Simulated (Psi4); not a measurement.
# AlF4 (charge −1): energy and gradient calculation

AlF4, charge −1, multiplicity 3, SMILES [F][Al-]([F])([F])[F], computed with SVWN5/6-311+G**, UKS (Psi4 1.11).

The run did not end well. The geometry is that of the parent species in another charge or spin state. The geometry comes from this level: PBE0-D4/def2-TZVPD.

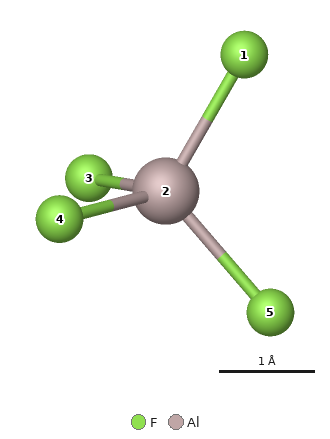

The input geometry (ball-and-stick view, seen at a tilt; atoms are numbered from 1 in the order of the input). Sticks mark near contacts.

Input (input.dat):
```
memory 2200 mb

molecule molecule1 {
  -1 3
  F     -0.101500    -0.294000     1.660000
  Al     0.000000     0.000000     0.000000
  F     -1.343000     0.895800    -0.496200
  F      0.034500    -1.469900    -0.831000
  F      1.409900     0.868100    -0.332800
  symmetry c1
  no_reorient
  no_com
}

set basis 6-311+G**
set reference uks
set puream true
set e_convergence 1e-09
set d_convergence 1e-06
set scf_type pk
set dft_radial_points 99
set dft_spherical_points 590
set maxiter 150
set damping_percentage 30
set guess sap

gradient("scf", dft_functional={"name": "SVWN5", "x_functionals": {"LDA_X": {}}, "c_functionals": {"LDA_C_VWN": {}}})
print_variables()
```

Run on 1 thread of Intel Xeon @ 2.50GHz (Skylake/Cascade Lake), 32 GiB of memory available, shared host.

Run as:
```bash
psi4 -n 1 input.dat output.dat
```

The program's output:
```
Psi4 1.11 release

gradient() will perform analytic gradient computation.

   => Loading Basis Set <=

    Name: 6-311+G**
    Role: ORBITAL
    Keyword: BASIS

         ---------------------------------------------------------
                                   SCF
                              UKS Reference
                        1 Threads,   2098 MiB Core
         ---------------------------------------------------------

  ==> Geometry <==

    Molecular point group: c1
    Full point group: C1

    Geometry (in Angstrom), charge = -1, multiplicity = 3:

       Center              X                  Y                   Z               Mass
    ------------   -----------------  -----------------  -----------------  -----------------
         F           -0.101500000000    -0.294000000000     1.660000000000    18.998403162730
         AL           0.000000000000     0.000000000000     0.000000000000    26.981538530000
         F           -1.343000000000     0.895800000000    -0.496200000000    18.998403162730
         F            0.034500000000    -1.469900000000    -0.831000000000    18.998403162730
         F            1.409900000000     0.868100000000    -0.332800000000    18.998403162730

  Running in c1 symmetry.

  Rotational constants: A =      0.11666  B =      0.11666  C =      0.11666 [cm^-1]
  Rotational constants: A =   3497.37783  B =   3497.33105  C =   3497.28129 [MHz]
  Nuclear repulsion =  239.890506033856099

  Charge       = -1
  Multiplicity = 3
  Electrons    = 50
  Nalpha       = 26
  Nbeta        = 24

  ==> Algorithm <==

  SCF Algorithm Type is PK.
  DIIS enabled.
  MOM disabled.
  Fractional occupation disabled.
  Guess Type is SAP.
  Energy threshold   = 1.00e-09
  Density threshold  = 1.00e-06
  Integral threshold = 1.00e-12

  ==> Primary Basis <==

  Basis Set: 6-311+G**
    Blend: 6-311+G**
    Number of shells: 54
    Number of basis functions: 118
    Number of Cartesian functions: 123
    Spherical Harmonics?: true
    Max angular momentum: 2

  ==> DFT Potential <==

   => LibXC <=

    Version 7.1.2

   => Composite Functional: SVWN5 <=

    Slater exchange
    Vosko, Wilk & Nusair (VWN5)

    Deriv               =              1
    GGA                 =          FALSE
    Meta                =          FALSE

    Exchange Hybrid     =          FALSE
    MP2 Hybrid          =          FALSE

   => Exchange Functionals <=

    1.0000         XC_LDA_X

   => Correlation Functionals <=

    1.0000     XC_LDA_C_VWN

   => LibXC Density Thresholds  <==

    XC_LDA_C_VWN:  1.00E-15
    XC_LDA_X:  1.00E-15

   => Molecular Quadrature <=

    Radial Scheme          =       TREUTLER
    Pruning Scheme         =           NONE
    Nuclear Scheme         =       TREUTLER

    Blocking Scheme        =         OCTREE
    BS radius alpha        =              1
    Pruning alpha          =              1
    Radial Points          =             99
    Spherical Points       =            590
    Total Points           =         283634
    Total Blocks           =           2131
    Max Points             =            256
    Max Functions          =            108
    Weights Tolerance      =       1.00E-15

  ==> Integral Setup <==

  Using in-core PK algorithm.
   Calculation information:
      Number of atoms:                   5
      Number of AO shells:              54
      Number of primitives:            101
      Number of atomic orbitals:       123
      Number of basis functions:       118

      Integral cutoff                 1.00e-12
      Number of threads:                 1

  Performing in-core PK
  Using 49301462 doubles for integral storage.
  We computed 851345 shell quartets total.
  Whereas there are 1103355 unique shell quartets.

  ==> DiskJK: Disk-Based J/K Matrices <==

    J tasked:                  Yes
    K tasked:                   No
    wK tasked:                  No
    Memory [MiB]:             1479
    Schwarz Cutoff:          1E-12

  Cached 50.0% of DFT collocation blocks in 0.078 [GiB].

  Minimum eigenvalue in the overlap matrix is 6.6835432418E-04.
  Reciprocal condition number of the overlap matrix is 1.0035048794E-04.
    Using symmetric orthogonalization.

  ==> Pre-Iterations <==

  ==> SAP guess <==

   => Molecular Quadrature <=

    Radial Scheme          =       TREUTLER
    Pruning Scheme         =           NONE
    Nuclear Scheme         =       TREUTLER

    Blocking Scheme        =         OCTREE
    BS radius alpha        =              1
    Pruning alpha          =              1
    Radial Points          =             99
    Spherical Points       =            590
    Total Points           =         283634
    Total Blocks           =           2131
    Max Points             =            256
    Max Functions          =            108
    Weights Tolerance      =       1.00E-15

   -------------------------------------------------------
    Irrep   Nso     Nmo     Nalpha   Nbeta   Ndocc  Nsocc
   -------------------------------------------------------
     A        118     118      26      24      24       2
   -------------------------------------------------------
    Total     118     118      26      24      24       2
   -------------------------------------------------------

  ==> Iterations <==

                        Total Energy        Delta E     RMS |[F,P]|

   @UKS iter   1:  -638.15145982300362   -6.38151e+02   7.02680e-03 ADIIS/DIIS
   @UKS iter   2:  -637.15232052697593    9.99139e-01   1.56203e-02 ADIIS/DIIS/DAMP=30%
   @UKS iter   3:  -635.87536580260758    1.27695e+00   6.01728e-03 ADIIS/DIIS/DAMP=30%
   @UKS iter   4:  -636.91018691975944   -1.03482e+00   6.46368e-03 ADIIS/DIIS/DAMP=30%
   @UKS iter   5:  -638.35174411548974   -1.44156e+00   3.84884e-03 ADIIS/DIIS/DAMP=30%
   @UKS iter   6:  -638.27237009199280    7.93740e-02   3.58681e-03 ADIIS/DIIS/DAMP=30%
   @UKS iter   7:  -638.29338111113339   -2.10110e-02   2.48991e-03 ADIIS/DIIS/DAMP=30%
   @UKS iter   8:  -638.40861043575956   -1.15229e-01   2.39882e-03 ADIIS/DIIS/DAMP=30%
   @UKS iter   9:  -638.40933740547962   -7.26970e-04   2.80583e-03 ADIIS/DIIS/DAMP=30%
   @UKS iter  10:  -638.43980453947472   -3.04671e-02   1.61739e-03 ADIIS/DIIS/DAMP=30%
[... 130 lines of further cycles ...]
   @UKS iter 141:  -638.47414249590440   -1.19468e-03   1.87458e-03 ADIIS/DIIS/DAMP=30%
   @UKS iter 142:  -638.48149869401789   -7.35620e-03   2.09673e-03 ADIIS/DIIS/DAMP=30%
   @UKS iter 143:  -638.46063364962936    2.08650e-02   2.22118e-03 ADIIS/DIIS/DAMP=30%
   @UKS iter 144:  -638.46033917302077    2.94477e-04   2.04479e-03 ADIIS/DIIS/DAMP=30%
   @UKS iter 145:  -638.49835071951748   -3.80115e-02   1.78867e-03 ADIIS/DIIS/DAMP=30%
   @UKS iter 146:  -638.42005343936830    7.82973e-02   2.75799e-03 ADIIS/DIIS/DAMP=30%
   @UKS iter 147:  -638.50995934483331   -8.99059e-02   1.80930e-03 ADIIS/DIIS/DAMP=30%
   @UKS iter 148:  -638.47999865621296    2.99607e-02   2.31687e-03 ADIIS/DIIS/DAMP=30%
   @UKS iter 149:  -638.46811230510355    1.18864e-02   2.00731e-03 ADIIS/DIIS/DAMP=30%
   @UKS iter 150:  -638.48576126745490   -1.76490e-02   1.94519e-03 ADIIS/DIIS/DAMP=30%

PsiException: Could not converge SCF iterations in 150 iterations.

  Failed to converge.

psi4.driver.p4util.exceptions.SCFConvergenceError: Could not converge SCF iterations in 150 iterations.

Printing out the relevant lines from the Psithon --> Python processed input file:
    core.set_global_option("DFT_RADIAL_POINTS", 99)
    core.set_global_option("DFT_SPHERICAL_POINTS", 590)
    core.set_global_option("MAXITER", 150)
    core.set_global_option("DAMPING_PERCENTAGE", 30)
    core.set_global_option("GUESS", "sap")
--> gradient("scf", dft_functional={"name": "SVWN5", "x_functionals": {"LDA_X": {}}, "c_functionals": {"LDA_C_VWN": {}}})
    print_variables()

!-------------------------------------------------------!
!                                                       !
!  Could not converge SCF iterations in 150 iterations. !
!                                                       !
!-------------------------------------------------------!

    Psi4 run time: 0:02:39.48
```

Outcome:

- outcome: not converged
- wall time: 2.7 min
- peak memory: 0.69 GiB

The run did not converge: “Could not converge SCF iterations in 150 iterations.” Its last values are not results.
